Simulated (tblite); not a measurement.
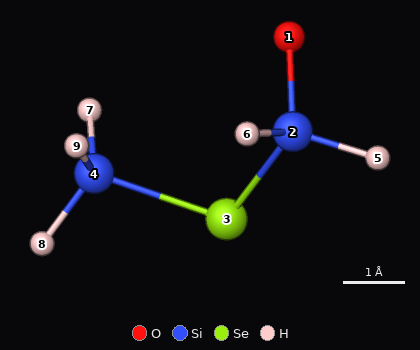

The structure as given in the input (ball-and-stick view, seen at a tilt; atoms are numbered from 1 in the order of the input).

# Si$_{2}$H$_{5}$SeO: geometry relaxation (part 1 of 2)

System: Si$_{2}$H$_{5}$SeO, multiplicity 2, SMILES [O][SiH2][Se][SiH3].
Method: GFN2-xTB geometry optimisation, gas phase (tblite 0.8.0).

It belongs to a series of runs on one base structure; here: H removed from O.

## The input
```
{"job": {"kind": "relax", "xc": "GFN2-xTB", "basis": "xTB"}, "charge": 0, "multiplicity": 2}
O      1.642700     1.647700    -0.760500
Si     1.804700     0.076700    -0.090400
Se     0.047500    -1.170100    -0.855000
Si    -1.809900    -0.152000     0.044900
H      3.090900    -0.534300    -0.485900
H      1.676900     0.099100     1.391600
H     -2.177500     0.918700    -0.865200
H     -2.834000    -1.178000     0.204600
H     -1.427800     0.298100     1.390700
```

The first line tells a small driver script what to run in tblite; the rest is the geometry in Å.

Run on 1 CPU thread, shared host.

Command:
```bash
OMP_NUM_THREADS=1 python <driver script> task.json out
```

## Log
```
step      E/eV     max force
  0    -360.99880    5.996
  1    -361.74179    2.951
  2    -361.73479    5.981
  3    -361.93544    1.377
  4    -361.99959    1.142
  5    -362.11871    1.600
  6    -362.16011    1.169
  7    -362.17507    0.316
  8    -362.17852    0.305
  9    -362.18915    0.622
 10    -362.19994    0.669
 11    -362.20968    0.430
 12    -362.21852    0.279
 13    -362.22399    0.342
 14    -362.22661    0.201
 15    -362.22906    0.173
 16    -362.23240    0.297
 17    -362.23805    0.560
 18    -362.24540    0.619
 19    -362.25067    0.364
 20    -362.25282    0.086
 21    -362.25363    0.092
 22    -362.25442    0.141
 23    -362.25586    0.179
 24    -362.25752    0.145
 25    -362.25866    0.075
 26    -362.25902    0.039
 27    -362.25918    0.035
 28    -362.25935    0.044
 29    -362.25960    0.049
 30    -362.25998    0.060
 31    -362.26049    0.084
 32    -362.26102    0.086
 33    -362.26156    0.091
 34    -362.26218    0.110
 35    -362.26298    0.104
 36    -362.26400    0.081
 37    -362.26505    0.078
 38    -362.26599    0.087
 39    -362.26715    0.124
 40    -362.26904    0.166
 41    -362.27168    0.218
 42    -362.27307    0.376
 43    -362.27368    0.724
 44    -362.27951    0.132
 45    -362.28145    0.113
 46    -362.28518    0.298
 47    -362.28692    0.175
 48    -362.29435    0.197
 49    -362.29978    0.438
 50    -362.29874    0.446
 51    -362.30273    0.075
 52    -362.30300    0.083
 53    -362.30336    0.093
 54    -362.30378    0.084
 55    -362.30442    0.085
 56    -362.30538    0.083
 57    -362.30600    0.066
 58    -362.30634    0.050
 59    -362.30658    0.096
 60    -362.30681    0.068
 61    -362.30711    0.057
 62    -362.30768    0.073
 63    -362.30829    0.083
 64    -362.30901    0.094
 65    -362.30961    0.066
 66    -362.30997    0.113
 67    -362.31003    0.134
 68    -362.31050    0.069
 69    -362.31096    0.070
 70    -362.31392    0.171
 71    -362.30647    0.931
 72    -362.31624    0.230
 73    -362.31798    0.196
 74    -362.31111    0.881
 75    -362.32023    0.167
 76    -362.32153    0.104
 77    -362.31997    0.445
 78    -362.32289    0.051
 79    -362.32326    0.044
 80    -362.32366    0.088
 81    -362.32388    0.058
 82    -362.32459    0.057
 83    -362.32489    0.064
 84    -362.32526    0.050
 85    -362.32550    0.027
 86    -362.32555    0.026
 87    -362.32558    0.014
 88    -362.32559    0.013
 89    -362.32561    0.020
 90    -362.32563    0.023
 91    -362.32568    0.031
 92    -362.32574    0.037
 93    -362.32583    0.031
 94    -362.32589    0.024
 95    -362.32594    0.024
 96    -362.32599    0.020
 97    -362.32607    0.030
 98    -362.32620    0.038
 99    -362.32637    0.052
100    -362.32652    0.053
101    -362.32661    0.040
102    -362.32664    0.029
103    -362.32666    0.022
104    -362.32668    0.019
105    -362.32671    0.019
106    -362.32678    0.031
107    -362.32693    0.044
108    -362.32715    0.054
109    -362.32740    0.039
110    -362.32751    0.017
111    -362.32754    0.011
112    -362.32755    0.004
```

## Trajectory as extended XYZ (Å, eV, eV/Å), 23 of the 113 frames kept, from step=0 to step=112
```
9
Properties=species:S:1:pos:R:3:forces:R:3 step=0 energy=-360.99880
O     1.6427    1.6477   -0.7605    0.0750  -4.9950   1.9260
Si    1.8047    0.0767   -0.0904    1.2070   5.7660  -1.1160
Se    0.0475   -1.1701   -0.8550   -0.6160  -0.5270  -0.3660
Si   -1.8099   -0.1520    0.0449    0.1020   0.1950   0.3930
H     3.0909   -0.5343   -0.4859   -0.6020  -0.1680  -0.0100
H     1.6769    0.0991    1.3916   -0.1750  -0.2100  -0.4460
H    -2.1775    0.9187   -0.8652   -0.0250   0.0090  -0.0270
H    -2.8340   -1.1780    0.2046    0.0390  -0.0900  -0.1640
H    -1.4278    0.2981    1.3907   -0.0040   0.0210  -0.1910
9
Properties=species:S:1:pos:R:3:forces:R:3 step=5 energy=-362.11871
O     1.5853    1.5660   -0.7523    0.1530  -0.6820   0.4190
Si    1.9967    0.2884   -0.0233   -0.1830   1.4380  -0.6780
Se   -0.0256   -1.2318   -0.8757   -0.2460  -0.2360  -0.0550
Si   -1.8039   -0.1457    0.0581    0.0050  -0.0420  -0.0640
H     3.0375   -0.5766   -0.4926    0.3300  -0.3950  -0.1430
H     1.6479    0.0627    1.3523   -0.1010  -0.1500   0.5210
H    -2.1795    0.9165   -0.8618   -0.0080   0.0020   0.0370
H    -2.8256   -1.1825    0.1837   -0.0110   0.0100  -0.0500
H    -1.4192    0.3089    1.3865    0.0600   0.0540   0.0120
9
Properties=species:S:1:pos:R:3:forces:R:3 step=10 energy=-362.19994
O     1.5805    1.5991   -0.7432   -0.0890   0.3080  -0.1390
Si    2.0532    0.3706   -0.0164    0.2430  -0.4450   0.4360
Se   -0.1091   -1.3249   -0.9025   -0.0680  -0.1280  -0.0330
Si   -1.8040   -0.1548    0.0529   -0.0530  -0.0070  -0.0140
H     3.0521   -0.5985   -0.4896   -0.1430   0.1870   0.0570
H     1.6640    0.0526    1.3782    0.1260   0.0860  -0.2800
H    -2.1823    0.9202   -0.8513    0.0160  -0.0140   0.0170
H    -2.8387   -1.1776    0.1727   -0.0830   0.0390   0.0220
H    -1.4022    0.3194    1.3739    0.0510  -0.0250  -0.0660
9
Properties=species:S:1:pos:R:3:forces:R:3 step=15 energy=-362.22906
O     1.6002    1.6357   -0.7099   -0.0120   0.0250  -0.0140
Si    2.1007    0.4122    0.0117    0.0010   0.0330  -0.0210
Se   -0.2186   -1.4598   -0.9403    0.0170   0.0540   0.0290
Si   -1.8166   -0.1752    0.0393   -0.0320  -0.0360  -0.0280
H     3.0583   -0.5644   -0.4730    0.0940  -0.0210  -0.1050
H     1.7244    0.0730    1.3740   -0.0400  -0.0030   0.1680
H    -2.1805    0.9235   -0.8395    0.0310  -0.0260  -0.0560
H    -2.8873   -1.1569    0.1750   -0.1190   0.0630   0.0740
H    -1.3670    0.3179    1.3375    0.0590  -0.0890  -0.0480
9
Properties=species:S:1:pos:R:3:forces:R:3 step=20 energy=-362.25282
O     1.6235    1.6575   -0.6706   -0.0600   0.0620  -0.0030
Si    2.1435    0.4418    0.0484   -0.0090  -0.0120   0.0020
Se   -0.2959   -1.5434   -0.9545   -0.0030  -0.0080  -0.0140
Si   -1.8589   -0.2163    0.0093   -0.0240   0.0430   0.0450
H     3.0930   -0.5075   -0.5113    0.0110  -0.0180   0.0510
H     1.7719    0.1056    1.4215    0.0580  -0.0300  -0.0400
H    -2.1563    0.9050   -0.8674   -0.0030  -0.0610  -0.0550
H    -3.0130   -1.0884    0.2299    0.0360   0.0690  -0.0100
H    -1.2942    0.2518    1.2695   -0.0060  -0.0450   0.0250
9
Properties=species:S:1:pos:R:3:forces:R:3 step=25 energy=-362.25866
O     1.6156    1.6882   -0.6422   -0.0120  -0.0540   0.0260
Si    2.1625    0.4698    0.0542   -0.0030   0.0180  -0.0200
Se   -0.3598   -1.6049   -0.9717   -0.0270   0.0210   0.0120
Si   -1.8725   -0.2219    0.0065    0.0610  -0.0250  -0.0360
H     3.1112   -0.4861   -0.4983   -0.0030   0.0280  -0.0220
H     1.8271    0.1073    1.4268   -0.0010  -0.0090   0.0180
H    -2.1492    0.8767   -0.9016    0.0130   0.0100  -0.0330
H    -3.0590   -1.0356    0.2466   -0.0180  -0.0060   0.0140
H    -1.2623    0.2126    1.2545   -0.0100   0.0170   0.0400
9
Properties=species:S:1:pos:R:3:forces:R:3 step=31 energy=-362.26049
O     1.5900    1.6709   -0.6422   -0.0030  -0.0700   0.0460
Si    2.1528    0.4586    0.0532   -0.0170   0.0460  -0.0380
Se   -0.3401   -1.5850   -0.9682    0.0000  -0.0090   0.0170
Si   -1.8581   -0.2129    0.0080   -0.0440  -0.0040   0.0310
H     3.1116   -0.4812   -0.5102   -0.0080   0.0230  -0.0010
H     1.8238    0.0945    1.4281    0.0140  -0.0120  -0.0030
H    -2.1393    0.8719   -0.9191    0.0280  -0.0100   0.0270
H    -3.0464   -1.0323    0.2485    0.0420   0.0270  -0.0170
H    -1.2806    0.2216    1.2767   -0.0120   0.0070  -0.0630
9
Properties=species:S:1:pos:R:3:forces:R:3 step=36 energy=-362.26400
O     1.5306    1.6644   -0.5871   -0.0640   0.0480  -0.0100
Si    2.1716    0.4758    0.0763   -0.0190  -0.0310   0.0210
Se   -0.4186   -1.6787   -0.9805   -0.0250   0.0190   0.0690
Si   -1.8642   -0.2245   -0.0042    0.0310   0.0010  -0.0450
H     3.1414   -0.4108   -0.5441    0.0260  -0.0200   0.0050
H     1.8994    0.0808    1.4548    0.0280  -0.0200  -0.0170
H    -2.0857    0.8448   -0.9602    0.0010   0.0400  -0.0080
H    -3.0913   -0.9618    0.2711   -0.0350  -0.0540  -0.0240
H    -1.2698    0.2162    1.2488    0.0580   0.0170   0.0080
9
Properties=species:S:1:pos:R:3:forces:R:3 step=41 energy=-362.27168
O     1.3593    1.6244   -0.4780    0.0710  -0.1910   0.0780
Si    2.1634    0.4859    0.0976    0.0010   0.1030  -0.0980
Se   -0.5416   -1.8143   -0.9384    0.1240  -0.0840   0.0110
Si   -1.8546   -0.2203   -0.0298   -0.0870   0.1230   0.0770
H     3.1890   -0.2872   -0.5956   -0.0790   0.0640  -0.0100
H     2.0474    0.0185    1.4726   -0.0310  -0.0080   0.0260
H    -1.9757    0.8275   -1.0275   -0.0440   0.0110  -0.0130
H    -3.1245   -0.8826    0.2652    0.0030   0.0340  -0.0390
H    -1.2492    0.2541    1.2088    0.0440  -0.0520  -0.0320
9
Properties=species:S:1:pos:R:3:forces:R:3 step=46 energy=-362.28518
O     1.1814    1.4976   -0.4314    0.1600  -0.2230   0.1150
Si    2.1109    0.4280    0.0916   -0.1310   0.1960  -0.0710
Se   -0.4441   -1.7675   -0.8246    0.0510  -0.0320   0.0240
Si   -1.8384   -0.1540   -0.0280    0.1270  -0.0690  -0.0640
H     3.1781   -0.2132   -0.6674   -0.0670   0.0230   0.0280
H     2.0703   -0.0676    1.4658    0.0170  -0.0020  -0.0710
H    -1.9048    0.8516   -1.0758   -0.0950  -0.0230   0.0660
H    -3.0800   -0.8836    0.2228   -0.0490   0.1080  -0.0390
H    -1.2599    0.3147    1.2219   -0.0130   0.0220   0.0100
9
Properties=species:S:1:pos:R:3:forces:R:3 step=51 energy=-362.30273
O     1.0006    1.3729   -0.3168    0.0530  -0.0300   0.0430
Si    2.0809    0.4119    0.1103   -0.0330   0.0450  -0.0040
Se   -0.4401   -1.8491   -0.7244   -0.0200  -0.0070   0.0140
Si   -1.7911   -0.1428   -0.0571   -0.0250   0.0150   0.0480
H     3.1636   -0.0642   -0.7340    0.0120  -0.0070  -0.0470
H     2.1888   -0.1552    1.4488   -0.0050   0.0100   0.0080
H    -1.8408    0.8321   -1.1298   -0.0030  -0.0110  -0.0310
H    -3.0988   -0.7562    0.1815    0.0160  -0.0060  -0.0440
H    -1.2496    0.3564    1.1963    0.0050  -0.0090   0.0130
9
Properties=species:S:1:pos:R:3:forces:R:3 step=56 energy=-362.30538
O     0.9843    1.3686   -0.2646    0.0240   0.0020   0.0190
Si    2.0960    0.4286    0.1241    0.0450  -0.0450  -0.0530
Se   -0.5017   -1.9033   -0.7085   -0.0150   0.0110   0.0150
Si   -1.7969   -0.1436   -0.0602    0.0420   0.0190  -0.0160
H     3.1678   -0.0208   -0.7563   -0.0540   0.0330   0.0170
H     2.2394   -0.1597    1.4494    0.0070   0.0130   0.0120
H    -1.8240    0.8031   -1.1605    0.0220   0.0000   0.0050
H    -3.1251   -0.7078    0.1655   -0.0370  -0.0340   0.0060
H    -1.2260    0.3409    1.1859   -0.0340   0.0010  -0.0050
9
Properties=species:S:1:pos:R:3:forces:R:3 step=61 energy=-362.30711
O     0.9518    1.3342   -0.2228    0.0170  -0.0060   0.0030
Si    2.0941    0.4150    0.1264   -0.0180   0.0420   0.0170
Se   -0.5171   -1.9244   -0.6751    0.0150   0.0050   0.0090
Si   -1.7871   -0.1345   -0.0641   -0.0460   0.0100  -0.0330
H     3.1549    0.0254   -0.7877    0.0040  -0.0220  -0.0070
H     2.2713   -0.1757    1.4470    0.0300  -0.0100  -0.0210
H    -1.7932    0.7999   -1.1762    0.0220  -0.0170   0.0150
H    -3.1233   -0.6962    0.1420    0.0050   0.0070   0.0050
H    -1.2379    0.3622    1.1853   -0.0300  -0.0090   0.0110
```

The GFN2-xTB geometry optimisation behind this (9 atoms in its input) took 0.49 s on one thread of Arm Neoverse V2, with a peak memory of 0.18 GiB. The machine was shared, so the time is rough.
